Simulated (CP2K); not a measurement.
**One shape, several levels: singlet GeCNClF+**

Aim: a comparison of 3 runs (BLYP-D3(BJ)/DZVP-MOLOPT-SR-GTH, PBE/TZV2P-MOLOPT-PBE-GTH, revPBE-D3(BJ)/TZV2P-MOLOPT-PBE-GTH) of singlet GeCNClF+. 

Program for the calculation: CP2K 2026.2.

**1. Starting point**

The species is GeCNClF+ (5 atoms), meant as a singlet with charge +1. SMILES of the parent species: `N#[C][Ge]([F])[Cl]`. Geometry: relaxed at PBE0-D4/def2-TZVP. That shape belongs to the parent species and isn't relaxed for this state.

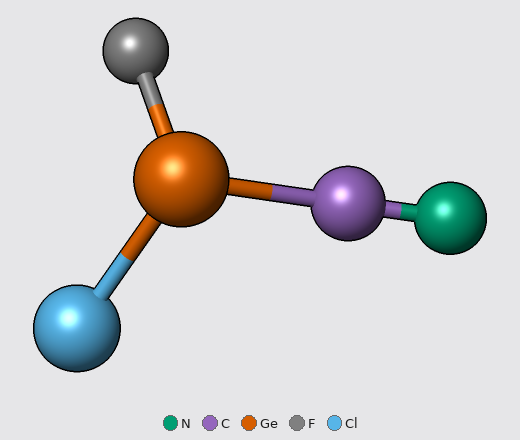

Viewed from a chosen angle; nitrogen teal, carbon purple, germanium orange, fluorine grey, chlorine blue.

**2. The energy at BLYP-D3(BJ)/DZVP-MOLOPT-SR-GTH (core potential) (run 1)**

Contents of run.inp:

```
&FORCE_EVAL
    METHOD QS
    &DFT
        BASIS_SET_FILE_NAME BASIS_MOLOPT
        POTENTIAL_FILE_NAME GTH_POTENTIALS
        CHARGE 1
        # Quickstep
        &QS
            METHOD GPW
            EPS_DEFAULT 1.0E-10
        &END
        # real-space grids
        &MGRID
            CUTOFF 400
            REL_CUTOFF 50
            NGRIDS 4
        &END
        &POISSON
            PERIODIC NONE
            POISSON_SOLVER MULTIPOLE
        &END
        &SCF
            SCF_GUESS ATOMIC
            EPS_SCF 1.0E-06
            MAX_SCF 30
            &OT
                MINIMIZER DIIS
                PRECONDITIONER FULL_SINGLE_INVERSE
            &END
            &OUTER_SCF
                EPS_SCF 1.0E-06
                MAX_SCF 5
            &END
        &END
        # functional
        &XC
            &XC_FUNCTIONAL BLYP
            &END
            &VDW_POTENTIAL
                POTENTIAL_TYPE PAIR_POTENTIAL
                &PAIR_POTENTIAL
                    TYPE DFTD3(BJ)
                    PARAMETER_FILE_NAME dftd3.dat
                    REFERENCE_FUNCTIONAL BLYP
                    R_CUTOFF 15
                &END
            &END
        &END
        # extra output
        &PRINT
            &MOMENTS
                PERIODIC F
                REFERENCE COM
                MAX_MOMENT 1
            &END
            &MO_CUBES
                NLUMO 1
                NHOMO -1
                WRITE_CUBE F
            &END
            &HIRSHFELD OFF
            &END
        &END
    &END
    &SUBSYS
        &CELL
            ABC 9.9 10.6 9.5
            PERIODIC NONE
        &END
        &COORD
            UNIT bohr
            N      2.2106016    -2.5188160     2.9423036
            C      1.2239756    -1.4267432     1.3366033
            Ge    -0.1194307     0.2403732    -1.6126923
            F     -3.2542974    -0.6481761    -1.7260758
            Cl     0.0330702     4.2142782    -1.0185624
        &END
        &TOPOLOGY
            &CENTER_COORDINATES
            &END
        &END
        &KIND N
            BASIS_SET DZVP-MOLOPT-SR-GTH-q5
            POTENTIAL GTH-BLYP-q5
        &END
        &KIND C
            BASIS_SET DZVP-MOLOPT-SR-GTH-q4
            POTENTIAL GTH-BLYP-q4
        &END
        &KIND Ge
            BASIS_SET DZVP-MOLOPT-SR-GTH-q4
            POTENTIAL GTH-BLYP-q4
        &END
        &KIND F
            BASIS_SET DZVP-MOLOPT-SR-GTH-q7
            POTENTIAL GTH-BLYP-q7
        &END
        &KIND Cl
            BASIS_SET DZVP-MOLOPT-SR-GTH-q7
            POTENTIAL GTH-BLYP-q7
        &END
    &END
&END

&GLOBAL
    PROJECT run
    RUN_TYPE ENERGY
    PRINT_LEVEL MEDIUM
&END
```

On the command line:

```console
$ OMP_NUM_THREADS=1 cp2k.psmp -i run.inp > run.out 2>&1
```

The log of the run:

```text
CP2K| version string:                                       CP2K version 2026.2
[...]
 GLOBAL| Method name                                                        CP2K
[...]
 GLOBAL| Run type                                                         ENERGY
[...]
 DFT| Spin restricted Kohn-Sham (RKS) calculation                            RKS
 DFT| Multiplicity                                                             1
[...]
 DFT| Charge                                                                   1
[...]
 FUNCTIONAL| BECKE88:
 FUNCTIONAL| LYP:
[...]
 QS| Method:                                                                 GPW
[...]
 QS| Density cutoff [a.u.]:                                                200.0
[...]
 QS| Relative density cutoff [a.u.]:                                        25.0
[...]
                             - Atoms:                                          5
[...]
                             - Spherical basis functions:                     65
[...]
 Number of electrons:                                                         26
[...]
     1 OT DIIS     0.80E-01    1.5     0.21664628       -55.7660174550 -5.58E+01
[...]
    16 OT DIIS     0.80E-01    1.5     0.00000084       -58.3007827010 -7.84E-11
  *** SCF run converged in    16 steps ***
[...]
  Overlap energy of the core charge distribution:               0.00000736166713
  Self energy of the core charge distribution:               -144.99461030632796
  Core Hamiltonian energy:                                     38.60484938783724
  Hartree energy:                                              60.52655943951515
  Exchange-correlation energy:                                -12.42707386119935
  Dispersion energy:                                           -0.01051472247796
  Total energy:                                               -58.30078270098574
[...]
                     Mulliken Population Analysis
 #  Atom  Element  Kind  Atomic population                           Net charge
       1     N        1          5.229311                             -0.229311
       2     C        2          3.768733                              0.231267
       3     Ge       3          2.829186                              1.170814
       4     F        4          7.269709                             -0.269709
       5     Cl       5          6.903060                              0.096940
 # Total charge                             26.000000                  1.000000
[...]
  Dipole moment [Debye]
    X=  0.1590710E+01 Y=  0.6975228E+00 Z= -0.2319115E+01  Total=      2.8974460
[...]
 HOMO - LUMO gap [eV] :    1.525764
 ENERGY| Total FORCE_EVAL ( QS ) energy [hartree]            -58.300782700985735
[...]
```

It took 74 s on 1 thread of Intel Xeon Platinum 8259CL at 2.50GHz (Skylake/Cascade Lake), shared host; peak memory 0.84 GiB.

**3. A single-point energy at PBE/TZV2P-MOLOPT-PBE-GTH (core potential) (run 2)**

Contents of gas.inp:

```
&GLOBAL
  PROJECT gas
  RUN_TYPE ENERGY
  PRINT_LEVEL MEDIUM
&END GLOBAL
&FORCE_EVAL
  METHOD QUICKSTEP
  &DFT
    BASIS_SET_FILE_NAME BASIS_MOLOPT_UZH
    POTENTIAL_FILE_NAME POTENTIAL_UZH
    CHARGE 1
    MULTIPLICITY 1
    &QS
      METHOD GPW
      EPS_DEFAULT 1.0E-10
    &END QS
    &MGRID
      CUTOFF 400
      REL_CUTOFF 50
      NGRIDS 4
    &END MGRID
    &POISSON
      PERIODIC NONE
      POISSON_SOLVER MULTIPOLE
    &END POISSON
    &SCF
      SCF_GUESS ATOMIC
      EPS_SCF 1.0E-06
      MAX_SCF 40
      &OT ON
        MINIMIZER DIIS
        PRECONDITIONER FULL_ALL
      &END OT
      &OUTER_SCF
        EPS_SCF 1.0E-06
        MAX_SCF 10
      &END OUTER_SCF
    &END SCF
    &XC
      &XC_FUNCTIONAL PBE
      &END XC_FUNCTIONAL
    &END XC
    &PRINT
      &MOMENTS
        PERIODIC F
        REFERENCE COM
        MAX_MOMENT 1
      &END MOMENTS
      &MO_CUBES
        NLUMO 3
        NHOMO -1
        WRITE_CUBE F
      &END MO_CUBES
      &HIRSHFELD OFF
      &END HIRSHFELD
    &END PRINT
  &END DFT
  &SUBSYS
    &CELL
      ABC [angstrom] 9.9 10.6 9.5
      PERIODIC NONE
    &END CELL
    &COORD
      SCALED T
      N    0.64605556   0.33193396   0.63002105
      C    0.59331818   0.38645283   0.54057895
      Ge   0.52151010   0.46967925   0.37629474
      F    0.35394444   0.42532075   0.36997895
      Cl   0.52966162   0.66806604   0.40938947
    &END COORD
    &KIND N
      BASIS_SET TZV2P-MOLOPT-PBE-GTH-q5
      POTENTIAL GTH-PBE-q5
    &END KIND
    &KIND C
      BASIS_SET TZV2P-MOLOPT-PBE-GTH-q4
      POTENTIAL GTH-PBE-q4
    &END KIND
    &KIND Ge
      BASIS_SET TZV2P-MOLOPT-PBE-GTH-q4
      POTENTIAL GTH-PBE-q4
    &END KIND
    &KIND F
      BASIS_SET TZV2P-MOLOPT-PBE-GTH-q7
      POTENTIAL GTH-PBE-q7
    &END KIND
    &KIND Cl
      BASIS_SET TZV2P-MOLOPT-PBE-GTH-q7
      POTENTIAL GTH-PBE-q7
    &END KIND
  &END SUBSYS
&END FORCE_EVAL
```

On the command line:

```console
$ OMP_NUM_THREADS=1 cp2k.psmp -i gas.inp -o gas.out
```

The log of the run:

```text
CP2K| version string:                                       CP2K version 2026.2
[...]
 GLOBAL| Method name                                                        CP2K
[...]
 GLOBAL| Run type                                                         ENERGY
[...]
 DFT| Spin restricted Kohn-Sham (RKS) calculation                            RKS
 DFT| Multiplicity                                                             1
[...]
 DFT| Charge                                                                   1
[...]
 FUNCTIONAL| PBE:
 QS| Method:                                                                 GPW
[...]
 QS| Density cutoff [a.u.]:                                                200.0
[...]
 QS| Relative density cutoff [a.u.]:                                        25.0
[...]
                             - Atoms:                                          5
[...]
                             - Spherical basis functions:                    145
[...]
 Number of electrons:                                                         26
[...]
     1 OT DIIS     0.15E+00    1.9     0.11829321       -56.8056729082 -5.68E+01
[...]
     4 OT DIIS     0.15E+00    1.8     0.00000037       -58.3783733289 -1.00E-10
  *** SCF run converged in     4 steps ***
[...]
  Overlap energy of the core charge distribution:               0.00000778616670
  Self energy of the core charge distribution:               -144.58569325423676
  Core Hamiltonian energy:                                     38.47376655531451
  Hartree energy:                                              60.24225008006566
  Exchange-correlation energy:                                -12.50870449617101
  Total energy:                                               -58.37837332886091
[...]
                     Mulliken Population Analysis
 #  Atom  Element  Kind  Atomic population                           Net charge
       1     N        1          5.396682                             -0.396682
       2     C        2          3.636297                              0.363703
       3     Ge       3          2.642350                              1.357650
       4     F        4          7.334583                             -0.334583
       5     Cl       5          6.990088                              0.009912
 # Total charge                             26.000000                  1.000000
[...]
  Dipole moment [Debye]
    X=  0.1506315E+01 Y=  0.6229107E+00 Z= -0.2315707E+01  Total=      2.8318724
[...]
 WARNING : did not converge in ot_eigensolver
 number of iterations          299  exceeded maximum
 current gradient / target gradient   1.6250423316377410E-004  /    1.0000000000000001E-005
[...]
 HOMO - LUMO gap [eV] :    1.592146
 ENERGY| Total FORCE_EVAL ( QS ) energy [hartree]            -58.378373328860910
[...]
```

It took 86 s on 1 thread of Intel Xeon Platinum 8259CL at 2.50GHz (Skylake/Cascade Lake), shared host; peak memory 0.81 GiB.

**4. A single-point energy at revPBE-D3(BJ)/TZV2P-MOLOPT-PBE-GTH (core potential) (run 3)**

Contents of molecule.xyz:

```xyz
5

N      1.169800    -1.332900     1.557000
C      0.647700    -0.755000     0.707300
Ge    -0.063200     0.127200    -0.853400
F     -1.722100    -0.343000    -0.913400
Cl     0.017500     2.230100    -0.539000
```

Contents of molecule.inp:

```
&GLOBAL
    PROJECT_NAME molecule
    RUN_TYPE ENERGY
    PRINT_LEVEL MEDIUM
&END GLOBAL

&FORCE_EVAL
    METHOD Quickstep
    &DFT
        BASIS_SET_FILE_NAME BASIS_MOLOPT_UZH
        POTENTIAL_FILE_NAME POTENTIAL_UZH
        CHARGE 1
        &QS
            METHOD GPW
            EPS_DEFAULT 1.0E-10
        &END QS
        &MGRID
            CUTOFF 400
            REL_CUTOFF 50
            NGRIDS 4
        &END MGRID
        &POISSON
            PERIODIC NONE
            POISSON_SOLVER MULTIPOLE
        &END POISSON
        &SCF
            SCF_GUESS ATOMIC
            EPS_SCF 1.0E-06
            MAX_SCF 100
            ADDED_MOS 3
            &DIAGONALIZATION
                ALGORITHM STANDARD
            &END DIAGONALIZATION
            &MIXING
                METHOD PULAY_MIXING
                ALPHA 0.3
                NBUFFER 8
            &END MIXING
        &END SCF
        &XC
            &XC_FUNCTIONAL
                &PBE
                    PARAMETRIZATION REVPBE
                &END PBE
            &END XC_FUNCTIONAL
            &VDW_POTENTIAL
                POTENTIAL_TYPE PAIR_POTENTIAL
                &PAIR_POTENTIAL
                    TYPE DFTD3(BJ)
                    PARAMETER_FILE_NAME dftd3.dat
                    REFERENCE_FUNCTIONAL revPBE
                    R_CUTOFF 15
                &END PAIR_POTENTIAL
            &END VDW_POTENTIAL
        &END XC
        &PRINT
            &MOMENTS
                PERIODIC F
                REFERENCE COM
                MAX_MOMENT 1
            &END MOMENTS
            &MO ON
                ENERGIES T
                OCCUPATION_NUMBERS T
                NDIGITS 6
                &EACH
                    QS_SCF 0
                &END EACH
                ADD_LAST NUMERIC
            &END MO
            &HIRSHFELD OFF
            &END HIRSHFELD
        &END PRINT
    &END DFT
    &SUBSYS
        &CELL
            ABC 9.9 10.6 9.5
            PERIODIC NONE
        &END CELL
        &TOPOLOGY
            COORD_FILE_NAME molecule.xyz
            COORD_FILE_FORMAT XYZ
            &CENTER_COORDINATES
            &END CENTER_COORDINATES
        &END TOPOLOGY
        &KIND N
            BASIS_SET TZV2P-MOLOPT-PBE-GTH-q5
            POTENTIAL GTH-PBE-q5
        &END KIND
        &KIND C
            BASIS_SET TZV2P-MOLOPT-PBE-GTH-q4
            POTENTIAL GTH-PBE-q4
        &END KIND
        &KIND Ge
            BASIS_SET TZV2P-MOLOPT-PBE-GTH-q4
            POTENTIAL GTH-PBE-q4
        &END KIND
        &KIND F
            BASIS_SET TZV2P-MOLOPT-PBE-GTH-q7
            POTENTIAL GTH-PBE-q7
        &END KIND
        &KIND Cl
            BASIS_SET TZV2P-MOLOPT-PBE-GTH-q7
            POTENTIAL GTH-PBE-q7
        &END KIND
    &END SUBSYS
&END FORCE_EVAL
```

On the command line:

```console
$ OMP_NUM_THREADS=1 cp2k.psmp -i molecule.inp -o molecule.out
```

The log of the run:

```text
CP2K| version string:                                       CP2K version 2026.2
[...]
 GLOBAL| Method name                                                        CP2K
[...]
 GLOBAL| Run type                                                         ENERGY
[...]
 DFT| Spin restricted Kohn-Sham (RKS) calculation                            RKS
 DFT| Multiplicity                                                             1
[...]
 DFT| Charge                                                                   1
[...]
 FUNCTIONAL| PBE:
[...]
 QS| Method:                                                                 GPW
[...]
 QS| Density cutoff [a.u.]:                                                200.0
[...]
 QS| Relative density cutoff [a.u.]:                                        25.0
[...]
                             - Atoms:                                          5
[...]
                             - Spherical basis functions:                    145
[...]
 Number of electrons:                                                         26
[...]
     1 NoMix/Diag. 0.30E+00    1.8     1.17608620       -57.8468552174 -5.78E+01
[...]
    22 Pulay/Diag. 0.30E+00    3.0     0.00000059       -58.4579039990 -1.98E-06
  *** SCF run converged in    22 steps ***
[...]
  Overlap energy of the core charge distribution:               0.00000778616729
  Self energy of the core charge distribution:               -144.58569325423676
  Core Hamiltonian energy:                                     38.54337738090663
  Hartree energy:                                              60.18980763651804
  Exchange-correlation energy:                                -12.59479941043716
  Dispersion energy:                                           -0.01060413793491
  Total energy:                                               -58.45790399901687
[...]
                     Mulliken Population Analysis
 #  Atom  Element  Kind  Atomic population                           Net charge
       1     N        1          5.366062                             -0.366062
       2     C        2          3.658456                              0.341544
       3     Ge       3          2.650554                              1.349446
       4     F        4          7.328148                             -0.328148
       5     Cl       5          6.996779                              0.003221
 # Total charge                             26.000000                  1.000000
[...]
  Dipole moment [Debye]
    X=  0.1496908E+01 Y=  0.6140342E+00 Z= -0.2291153E+01  Total=      2.8048452
 ENERGY| Total FORCE_EVAL ( QS ) energy [hartree]            -58.457903999016871
[...]
```

Wall time 51 s (1 thread of Intel Xeon Platinum 8259CL at 2.50GHz (Skylake/Cascade Lake), shared host); peak memory 1.3 GiB.

**5. The series**

```
run                                                level  core potential  iteration cap  energy (Eh)  HOMO energy (eV)  LUMO energy (eV)  HOMO–LUMO gap (eV)  wall time
  1      BLYP-D3(BJ)/DZVP-MOLOPT-SR-GTH (core potential)        GTH-BLYP             30   -58.300783            -14.53            -13.01                1.53       74 s
  2            PBE/TZV2P-MOLOPT-PBE-GTH (core potential)         GTH-PBE             40   -58.378373            -14.70            -13.11                1.59       86 s
  3  revPBE-D3(BJ)/TZV2P-MOLOPT-PBE-GTH (core potential)         GTH-PBE            100   -58.457904            -14.66            -13.08                1.58       51 s
```

**6. What came out**

| quantity | value |
| --- | --- |
| run 3: total energy | -58.45790 Eh |
| run 3: HOMO energy | -14.66 eV |
| run 3: LUMO energy | -13.08 eV |
| run 3: HOMO–LUMO gap | 1.58 eV |
| run 3: dispersion energy | -27.84 kJ/mol |

The HOMO–LUMO gap runs from 1.53 eV (BLYP-D3(BJ)/DZVP-MOLOPT-SR-GTH) to 1.59 eV (PBE/TZV2P-MOLOPT-PBE-GTH). The two ends differ in method and basis. Totals of different functionals can't be ranked against each other. All runs together took 3.5 min, the longest 86 s.
